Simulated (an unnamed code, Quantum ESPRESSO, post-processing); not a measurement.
# Charging 2H-WOS, 1 layer, part 3 of 4

How does the Fermi level of 2H-WOS, 1 layer move as charge is added against a counter-electrode?

Quantum ESPRESSO 7.5; plane-wave DFT, PBE, GBRV ultrasoft pseudopotentials; geometry by the unnamed code with PAW datasets.

So far. Step 3 (Ground state: charge -0.0242 e): Gauss's law asks for a slope of 180.95 q/A = -0.559 eV/Å in the gap; the run gives -0.560. Step 4 (SCF with pw.x: charge -0.0121 e): The electrode's potential over the Fermi level goes from 2.275 to 3.609 eV, the far face's from 3.234 to 3.277 eV.

## 5. Ground state

Contents of q2.in:

```
&control
  prefix = 'q2'
  outdir = './out'
  pseudo_dir = './pseudo'
  calculation = 'scf'
  tprnfor = .true.
/
&system
  ibrav = 0
  nat = 3
  ntyp = 3
  ecutwfc = 40
  ecutrho = 200
  occupations = 'smearing'
  smearing = 'fd'
  degauss = 0.004
  assume_isolated = 'esm'
  esm_bc = 'bc3'
  tot_charge = 0.0
/
&electrons
  conv_thr = 1e-08
  mixing_beta = 0.4
  electron_maxstep = 120
  mixing_mode = 'local-TF'
  startingpot = 'file'
/
ATOMIC_SPECIES
  S   32.0600  s_pbe_v1.4.uspp.F.UPF
  W   183.8400  w_pbe_v1.2.uspp.F.UPF
  O   15.9990  o_pbe_v1.2.uspp.F.UPF
CELL_PARAMETERS angstrom
  3.00625874220068 -0.00000000000000 -0.00000000000000
  -1.50312937110034 2.60349644109484 0.00000000000000
  -0.00000000000000 0.00000000000000 19.02220385800000
ATOMIC_POSITIONS crystal
  S   0.333333333333 0.666666666667 0.084115026948
  W   0.000000000000 -0.000000000000 0.170040716494
  O   0.333333333333 0.666666666667 0.231305838310
K_POINTS automatic
  36 36 1 0 0 0
```

Run with:

```sh
$ cp -r out/q1.save out/q2.save
$ OMP_NUM_THREADS=1 mpirun -n 4 pw.x -nk 4 -in q2.in > q2.out
```

The program printed:

```text
[banner, memory and clock lines left out]
Program PWSCF v.7.5 starts
[...]
Message from routine setup:
[...]
number of electrons       =        26.00
     number of Kohn-Sham states=           17
     kinetic-energy cutoff     =      40.0000  Ry
     charge density cutoff     =     200.0000  Ry
[...]
number of k points=   127  Fermi-Dirac smearing, width (Ry)=  0.0040
[...]
Dense  grid:    47927 G-vectors     FFT dimensions: (  25,  25, 162)
[...]
The initial density is read from file :
[...]
negative rho (up, down):  6.452E-02 0.000E+00
     Starting wfcs are   21 randomized atomic wfcs
[...]
negative rho (up, down):  6.450E-02 0.000E+00
[...]
estimated scf accuracy    <       0.00404824 Ry
[...]
negative rho (up, down):  6.446E-02 0.000E+00
[...]
estimated scf accuracy    <       0.00214965 Ry
[...]
negative rho (up, down):  6.441E-02 0.000E+00
[...]
estimated scf accuracy    <       0.00024924 Ry
[...]
negative rho (up, down):  6.436E-02 0.000E+00
[...]
estimated scf accuracy    <       0.00010774 Ry
[...]
negative rho (up, down):  6.429E-02 0.000E+00
[...]
estimated scf accuracy    <       0.00005968 Ry
[...]
negative rho (up, down):  6.429E-02 0.000E+00
[...]
estimated scf accuracy    <       0.00000811 Ry
[...]
negative rho (up, down):  6.432E-02 0.000E+00
[...]
estimated scf accuracy    <       0.00001819 Ry
[...]
negative rho (up, down):  6.438E-02 0.000E+00
[...]
estimated scf accuracy    <       0.00000237 Ry
[...]
negative rho (up, down):  6.440E-02 0.000E+00
[...]
estimated scf accuracy    <       0.00000182 Ry
[...]
negative rho (up, down):  6.451E-02 0.000E+00
[...]
estimated scf accuracy    <       0.00000129 Ry
[...]
negative rho (up, down):  6.450E-02 0.000E+00
[...]
estimated scf accuracy    <       0.00000026 Ry
[...]
negative rho (up, down):  6.451E-02 0.000E+00
[...]
estimated scf accuracy    <       0.00000026 Ry
[...]
negative rho (up, down):  6.455E-02 0.000E+00
[...]
estimated scf accuracy    <       0.00000015 Ry
[...]
negative rho (up, down):  6.456E-02 0.000E+00
[...]
the Fermi energy is    -5.6491 ev
!    total energy              =    -215.66826675 Ry
     estimated scf accuracy    <          6.3E-09 Ry
     smearing contrib. (-TS)   =      -0.00000000 Ry
     internal energy E=F+TS    =    -215.66826675 Ry
[...]
one-electron contribution =   -6659.08967966 Ry
     hartree contribution      =    3323.81337551 Ry
     xc contribution           =     -56.99089586 Ry
     ewald contribution        =    3176.59893325 Ry
     convergence has been achieved in  14 iterations
     negative rho (up, down):  6.456E-02 0.000E+00
[...]
Total force =     0.005889     Total SCF correction =     0.000553
[...]
```

Numbers from this step:

```
Fermi energy                                                   : -5.649 eV
vacuum line at the lower end of the cell, over the Fermi level : 4.023 eV
slope of the potential above                                   : -9.19e-6 eV/Å
vacuum line at the upper end of the cell, over the Fermi level : 5.649 eV
```

The run needed 14 iterations to bring the estimated error under 1e-08 Ry.

The electrode's potential over the Fermi level goes from 3.609 to 5.649 eV, the far face's from 3.277 to 4.023 eV. The neutral sheet has a gap, in which the smearing places the Fermi level.

## 6. Self-consistent run: charge 0.0121 e

q3.in, as its differences from the input of step 5:

```diff
@@ -1,3 +1,3 @@
 &control
-  prefix = 'q2'
+  prefix = 'q3'
   outdir = './out'
@@ -18,3 +18,3 @@
   esm_bc = 'bc3'
-  tot_charge = 0.0
+  tot_charge = 0.0121
 /
```

Run with:

```sh
$ cp -r out/q2.save out/q3.save
$ OMP_NUM_THREADS=1 mpirun -n 4 pw.x -nk 4 -in q3.in > q3.out
```

The program printed:

```text
[banner, memory and clock lines left out]
Program PWSCF v.7.5 starts
[...]
Message from routine setup:
[...]
number of electrons       =        25.99
     number of Kohn-Sham states=           17
     kinetic-energy cutoff     =      40.0000  Ry
     charge density cutoff     =     200.0000  Ry
[...]
number of k points=   127  Fermi-Dirac smearing, width (Ry)=  0.0040
[...]
Dense  grid:    47927 G-vectors     FFT dimensions: (  25,  25, 162)
[...]
The initial density is read from file :
[...]
negative rho (up, down):  6.453E-02 0.000E+00
     Starting wfcs are   21 randomized atomic wfcs
[...]
negative rho (up, down):  6.451E-02 0.000E+00
[...]
estimated scf accuracy    <       0.00439960 Ry
[...]
negative rho (up, down):  6.444E-02 0.000E+00
[...]
estimated scf accuracy    <       0.00226970 Ry
[...]
negative rho (up, down):  6.435E-02 0.000E+00
[...]
estimated scf accuracy    <       0.00027865 Ry
[...]
negative rho (up, down):  6.434E-02 0.000E+00
[...]
estimated scf accuracy    <       0.00010707 Ry
[...]
negative rho (up, down):  6.428E-02 0.000E+00
[...]
estimated scf accuracy    <       0.00006011 Ry
[...]
negative rho (up, down):  6.428E-02 0.000E+00
[...]
estimated scf accuracy    <       0.00001025 Ry
[...]
negative rho (up, down):  6.431E-02 0.000E+00
[...]
estimated scf accuracy    <       0.00002208 Ry
[...]
negative rho (up, down):  6.437E-02 0.000E+00
[...]
estimated scf accuracy    <       0.00000226 Ry
[...]
negative rho (up, down):  6.441E-02 0.000E+00
[...]
estimated scf accuracy    <       0.00000218 Ry
[...]
negative rho (up, down):  6.452E-02 0.000E+00
[...]
estimated scf accuracy    <       0.00000156 Ry
[...]
negative rho (up, down):  6.451E-02 0.000E+00
[...]
estimated scf accuracy    <       0.00000054 Ry
[...]
negative rho (up, down):  6.452E-02 0.000E+00
[...]
estimated scf accuracy    <       0.00000033 Ry
[...]
negative rho (up, down):  6.455E-02 0.000E+00
[...]
estimated scf accuracy    <       0.00000011 Ry
[...]
negative rho (up, down):  6.455E-02 0.000E+00
[...]
estimated scf accuracy    <       0.00000013 Ry
[...]
negative rho (up, down):  6.457E-02 0.000E+00
[...]
estimated scf accuracy    <       0.00000008 Ry
[...]
negative rho (up, down):  6.457E-02 0.000E+00
[...]
the Fermi energy is    -7.6649 ev
!    total energy              =    -215.66206409 Ry
     estimated scf accuracy    <          2.6E-09 Ry
     smearing contrib. (-TS)   =      -0.00012089 Ry
     internal energy E=F+TS    =    -215.66194320 Ry
[...]
one-electron contribution =   -6656.66312398 Ry
     hartree contribution      =    3321.38360751 Ry
     xc contribution           =     -56.98135999 Ry
     ewald contribution        =    3176.59893325 Ry
     convergence has been achieved in  16 iterations
     negative rho (up, down):  6.457E-02 0.000E+00
[...]
Total force =     0.002207     Total SCF correction =     0.000126
[...]
```

This step gave:

| Item | Value |
| --- | --- |
| Fermi energy | -7.665 eV |
| vacuum line at the lower end of the cell, over the Fermi level | 4.757 eV |
| slope of the potential above | 0.2798 eV/Å |
| vacuum line at the upper end of the cell, over the Fermi level | 7.665 eV |

The electrode's potential over the Fermi level goes from 5.649 to 7.665 eV, the far face's from 4.023 to 4.757 eV. The neutral sheet has a gap, in which the smearing places the Fermi level.

## 7. Self-consistent run: charge 0.0242 e

q4.in, as its differences from the input of step 6:

```diff
@@ -1,3 +1,3 @@
 &control
-  prefix = 'q3'
+  prefix = 'q4'
   outdir = './out'
@@ -18,3 +18,3 @@
   esm_bc = 'bc3'
-  tot_charge = 0.0121
+  tot_charge = 0.0242
 /
```

Run with:

```sh
$ cp -r out/q3.save out/q4.save
$ OMP_NUM_THREADS=1 mpirun -n 4 pw.x -nk 4 -in q4.in > q4.out
```

The program printed:

```text
[banner, memory and clock lines left out]
Program PWSCF v.7.5 starts
[...]
Message from routine setup:
[...]
number of electrons       =        25.98
     number of Kohn-Sham states=           17
     kinetic-energy cutoff     =      40.0000  Ry
     charge density cutoff     =     200.0000  Ry
[...]
number of k points=   127  Fermi-Dirac smearing, width (Ry)=  0.0040
[...]
Dense  grid:    47927 G-vectors     FFT dimensions: (  25,  25, 162)
[...]
The initial density is read from file :
[...]
negative rho (up, down):  6.454E-02 0.000E+00
     Starting wfcs are   21 randomized atomic wfcs
[...]
negative rho (up, down):  6.451E-02 0.000E+00
[...]
estimated scf accuracy    <       0.00441627 Ry
[...]
negative rho (up, down):  6.445E-02 0.000E+00
[...]
estimated scf accuracy    <       0.00225504 Ry
[...]
negative rho (up, down):  6.436E-02 0.000E+00
[...]
estimated scf accuracy    <       0.00027898 Ry
[...]
negative rho (up, down):  6.435E-02 0.000E+00
[...]
estimated scf accuracy    <       0.00011431 Ry
[...]
negative rho (up, down):  6.427E-02 0.000E+00
[...]
estimated scf accuracy    <       0.00006464 Ry
[...]
negative rho (up, down):  6.428E-02 0.000E+00
[...]
estimated scf accuracy    <       0.00001191 Ry
[...]
negative rho (up, down):  6.432E-02 0.000E+00
[...]
estimated scf accuracy    <       0.00002207 Ry
[...]
negative rho (up, down):  6.438E-02 0.000E+00
[...]
estimated scf accuracy    <       0.00000250 Ry
[...]
negative rho (up, down):  6.440E-02 0.000E+00
[...]
estimated scf accuracy    <       0.00000221 Ry
[...]
negative rho (up, down):  6.453E-02 0.000E+00
[...]
estimated scf accuracy    <       0.00000189 Ry
[...]
negative rho (up, down):  6.453E-02 0.000E+00
[...]
estimated scf accuracy    <       0.00000053 Ry
[...]
negative rho (up, down):  6.452E-02 0.000E+00
[...]
estimated scf accuracy    <       0.00000023 Ry
[...]
negative rho (up, down):  6.455E-02 0.000E+00
[...]
estimated scf accuracy    <       0.00000010 Ry
[...]
negative rho (up, down):  6.457E-02 0.000E+00
[...]
estimated scf accuracy    <       0.00000012 Ry
[...]
negative rho (up, down):  6.458E-02 0.000E+00
[...]
estimated scf accuracy    <       0.00000004 Ry
[...]
negative rho (up, down):  6.458E-02 0.000E+00
[...]
the Fermi energy is    -8.9876 ev
!    total energy              =    -215.65465619 Ry
     estimated scf accuracy    <          2.2E-09 Ry
     smearing contrib. (-TS)   =      -0.00017373 Ry
     internal energy E=F+TS    =    -215.65448246 Ry
[...]
one-electron contribution =   -6654.22548514 Ry
     hartree contribution      =    3318.94374420 Ry
     xc contribution           =     -56.97167478 Ry
     ewald contribution        =    3176.59893325 Ry
     convergence has been achieved in  16 iterations
     negative rho (up, down):  6.458E-02 0.000E+00
[...]
Total force =     0.005439     Total SCF correction =     0.000074
[...]
```

Numbers from this step:

```
Fermi energy                                                   : -8.988 eV
vacuum line at the lower end of the cell, over the Fermi level : 4.789 eV
slope of the potential above                                   : 0.5595 eV/Å
vacuum line at the upper end of the cell, over the Fermi level : 8.988 eV
```

The electrode's potential over the Fermi level goes from 7.665 to 8.988 eV, the far face's from 4.757 to 4.789 eV.

## 8. SCF with pw.x: charge 0.0484 e

q5.in, as its differences from the input of step 7:

```diff
@@ -1,3 +1,3 @@
 &control
-  prefix = 'q4'
+  prefix = 'q5'
   outdir = './out'
@@ -18,3 +18,3 @@
   esm_bc = 'bc3'
-  tot_charge = 0.0242
+  tot_charge = 0.0484
 /
```

Run with:

```sh
$ cp -r out/q4.save out/q5.save
$ OMP_NUM_THREADS=1 mpirun -n 4 pw.x -nk 4 -in q5.in > q5.out
```

The program printed:

```text
[banner, memory and clock lines left out]
Program PWSCF v.7.5 starts
[...]
Message from routine setup:
[...]
number of electrons       =        25.95
     number of Kohn-Sham states=           17
     kinetic-energy cutoff     =      40.0000  Ry
     charge density cutoff     =     200.0000  Ry
[...]
number of k points=   127  Fermi-Dirac smearing, width (Ry)=  0.0040
[...]
Dense  grid:    47927 G-vectors     FFT dimensions: (  25,  25, 162)
[...]
The initial density is read from file :
[...]
negative rho (up, down):  6.452E-02 0.000E+00
     Starting wfcs are   21 randomized atomic wfcs
[...]
negative rho (up, down):  6.447E-02 0.000E+00
[...]
estimated scf accuracy    <       0.01847130 Ry
[...]
negative rho (up, down):  6.447E-02 0.000E+00
[...]
estimated scf accuracy    <       0.00909042 Ry
[...]
negative rho (up, down):  6.443E-02 0.000E+00
[...]
estimated scf accuracy    <       0.00122935 Ry
[...]
negative rho (up, down):  6.433E-02 0.000E+00
[...]
estimated scf accuracy    <       0.00048671 Ry
[...]
negative rho (up, down):  6.420E-02 0.000E+00
[...]
estimated scf accuracy    <       0.00028268 Ry
[...]
negative rho (up, down):  6.417E-02 0.000E+00
[...]
estimated scf accuracy    <       0.00010225 Ry
[...]
negative rho (up, down):  6.408E-02 0.000E+00
[...]
estimated scf accuracy    <       0.00003929 Ry
[...]
negative rho (up, down):  6.414E-02 0.000E+00
[...]
estimated scf accuracy    <       0.00001181 Ry
[...]
negative rho (up, down):  6.438E-02 0.000E+00
[...]
estimated scf accuracy    <       0.00000821 Ry
[...]
negative rho (up, down):  6.450E-02 0.000E+00
[...]
estimated scf accuracy    <       0.00000274 Ry
[...]
negative rho (up, down):  6.443E-02 0.000E+00
[...]
estimated scf accuracy    <       0.00000274 Ry
[...]
negative rho (up, down):  6.456E-02 0.000E+00
[...]
estimated scf accuracy    <       0.00000161 Ry
[...]
negative rho (up, down):  6.456E-02 0.000E+00
[...]
estimated scf accuracy    <       0.00000066 Ry
[...]
negative rho (up, down):  6.457E-02 0.000E+00
[...]
estimated scf accuracy    <       0.00000014 Ry
[...]
negative rho (up, down):  6.457E-02 0.000E+00
[...]
estimated scf accuracy    <       0.00000013 Ry
[...]
negative rho (up, down):  6.459E-02 0.000E+00
[...]
estimated scf accuracy    <       0.00000003 Ry
[...]
negative rho (up, down):  6.459E-02 0.000E+00
[...]
estimated scf accuracy    <       0.00000001 Ry
[...]
negative rho (up, down):  6.460E-02 0.000E+00
[...]
the Fermi energy is   -11.6158 ev
!    total energy              =    -215.63633090 Ry
     estimated scf accuracy    <          3.5E-09 Ry
     smearing contrib. (-TS)   =      -0.00021687 Ry
     internal energy E=F+TS    =    -215.63611403 Ry
[...]
one-electron contribution =   -6649.32596708 Ry
     hartree contribution      =    3314.04278555 Ry
     xc contribution           =     -56.95186575 Ry
     ewald contribution        =    3176.59893325 Ry
     convergence has been achieved in  18 iterations
     negative rho (up, down):  6.460E-02 0.000E+00
[...]
Total force =     0.015303     Total SCF correction =     0.000095
[...]
```

Numbers from this step:

```
Fermi energy                                                   : -11.62 eV
vacuum line at the lower end of the cell, over the Fermi level : 4.829 eV
slope of the potential above                                   : 1.119 eV/Å
vacuum line at the upper end of the cell, over the Fermi level : 11.62 eV
```

The electrode's potential over the Fermi level goes from 8.988 to 11.616 eV, the far face's from 4.789 to 4.829 eV.

Gauss's law asks for a slope of 180.95 q/A = 1.119 eV/Å in the gap; the run gives 1.119.

Each curve counts from the Fermi level of its own run.

The runs together. Potential energy against z:

| z (Å) | potential at -0.0242 e (eV) | potential at -0.0121 e (eV) | potential at 0 e (eV) | potential at 0.0121 e (eV) | potential at 0.0242 e (eV) | potential at 0.0484 e (eV) |
| --- | --- | --- | --- | --- | --- | --- |
| -7.5 | 3.23 | 3.28 | 4.02 | 4.76 | 4.79 | 4.83 |
| -5.0 | 3.23 | 3.28 | 4.02 | 4.76 | 4.79 | 4.83 |
| -2.5 | 3.23 | 3.28 | 4.02 | 4.76 | 4.79 | 4.83 |
| 0.0 | 2.88 | 2.92 | 3.67 | 4.40 | 4.44 | 4.48 |
| 2.5 | -9.64 | -9.60 | -8.86 | -8.12 | -8.09 | -8.04 |
| 5.0 | 1.59 | 1.73 | 2.58 | 3.40 | 3.53 | 3.75 |
| 7.5 | 3.40 | 4.17 | 5.65 | 7.10 | 7.86 | 9.37 |

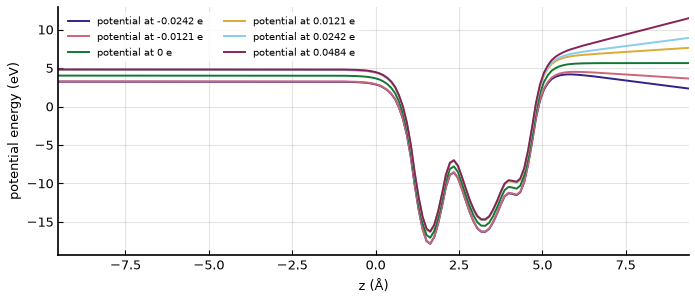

Potential energy against z.

## 9. Potential against charge, and the capacitance

Electrode's potential less the Fermi level against charge of the slab:

| charge of the slab (1e13 e/cm²) | electrode's potential less the Fermi level (eV) |
| --- | --- |
| -3.09 | 2.28 |
| -1.55 | 3.61 |
| 0.00 | 5.65 |
| 1.55 | 7.66 |
| 3.09 | 8.99 |
| 6.18 | 11.6 |

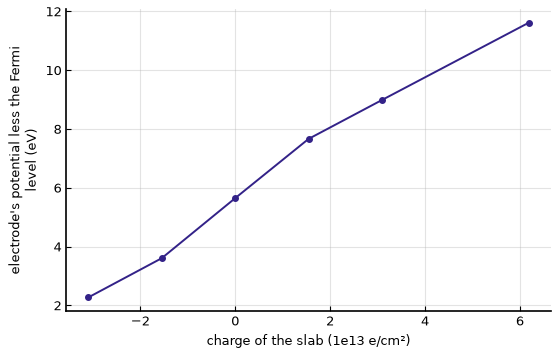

Electrode's potential less the Fermi level against charge of the slab.

Slopes between neighbouring charges; a slope that includes zero charge spans the gap. The differential capacitance by charge of the slab:

| charge of the slab (1e13 e/cm²) | differential capacitance (μF/cm²) |
| --- | --- |
| -2.32 | 1.86 |
| -0.77 | 1.21 |
| 0.77 | 1.23 |
| 2.32 | 1.87 |
| 4.64 | 1.88 |

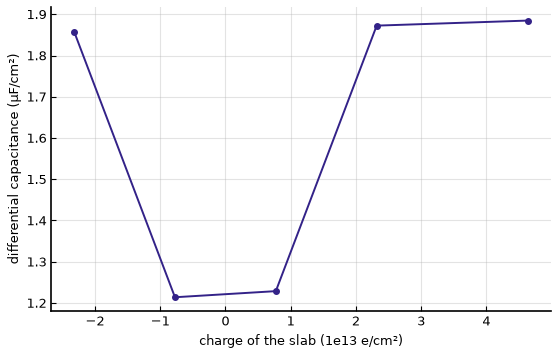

Differential capacitance, plotted against charge of the slab.

(Continued in part 4 of 4.)

[Logs are printed without paths, hosts, clocks, repeated set-up lines and the standing remarks that a program may print on its own settings, such as how far it seeks lower states.]

[Hosts, paths, dates, database ids (printed as entryN), source tags and the programs' standing remarks are cut or masked in the printed files.]

[Maps of the electrostatic potential energy from the unnamed code leave out the sawtooth potential of an applied field or a dipole correction, so their vacuum need not be flat; planar profiles and work functions include it.]
